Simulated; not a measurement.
**ZrN₂ (singlet): inputs that go wrong at a displaced geometry (v2)**

2 inputs are run for ZrN₂ (singlet) as typed; the log has to tell whether the result can be used and what must change.

The runs use an electronic-structure code, Gaussian basis; the settings change from run to run.

19 further runs of the same task are left out: 12 that didn't finish, 7 set aside as unsound or not needed.

**1. What is computed**

The geometry is a PBE0/def2-TZVP stationary point (not a proven minimum) with its atoms shifted at random (size 0.100 Å). No spin-orbit coupling is included. Elements past krypton take def2 core potentials.

3 atoms, charge 0, spin multiplicity 1.

Atoms are counted from 1 here; the program's logs count them from 0.

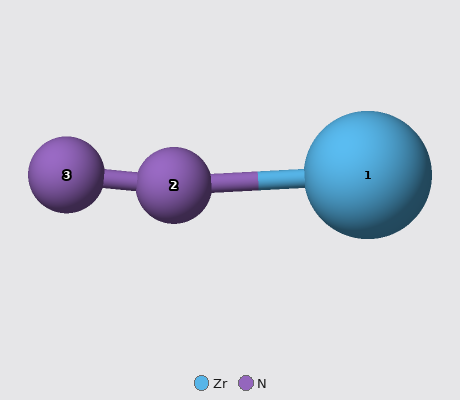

The structure; zirconium blue, nitrogen purple; atoms are numbered from 1 in the order of the file.

**2. Attempt 1**

Input file in.yaml:

```yaml
crystal:
  periodic: [false, false, false]
  atoms:
    - {symbol: Zr, position_ang: [0.084376, 0.005225, 1.736769]}
    - {symbol: N, position_ang: [-0.080498, 0.013599, -0.301958]}
    - {symbol: N, position_ang: [-0.003878, -0.018825, -1.434811]}
basis:
  gaussian: {orbitals: def2-SVP}
correlation: {method: sc_nevpt2, electrons: outside_noble_gas, active_space: {window: {electrons: 2, orbitals: 2}, places: [1, 2]}}
```

The run is started by

```sh
dft run in.yaml --threads 1 --pin off --events-out ev --progress --plain --max-ram 2393MiB
```

Standard output:

```text
Error: invalid value for `correlation.active_space`: name one of window, places and ras
```

It took 0.03 s on 1 thread of Arm Neoverse V1, shared host.

Diagnosis: The run was refused. The active space is defined twice. To mend it, keep one definition.

**3. Attempt 2**

Input file in.yaml:

```yaml
crystal:
  periodic: [false, false, false]
  atoms:
    - {symbol: Zr, position_ang: [0.084376, 0.005225, 1.736769]}
    - {symbol: N, position_ang: [-0.080498, 0.013599, -0.301958]}
    - {symbol: N, position_ang: [-0.003878, -0.018825, -1.434811]}
basis:
  gaussian: {orbitals: def2-SVP}
magnetization: {spin_polarized: false}
correlation: {method: sc_nevpt2, electrons: all}
```

Launched as before.

Standard output:

```text
Error: this correlation method needs an active space: name one as the reference
```

It took 0.03 s on 1 thread of Arm Neoverse V1, shared host.

What is wrong: The run was refused. This method needs an active space and has none. Fix: add an active_space block.

**4. How the runs ended**

```csv
attempt,level,ended,cause,time
1,"NEVPT2(2,2)/def2-SVP",refused,the active space is defined twice,0.03 s
2,'sc_nevpt2'/def2-SVP,refused,this method needs an active space and has none,0.03 s
```

2 refused.
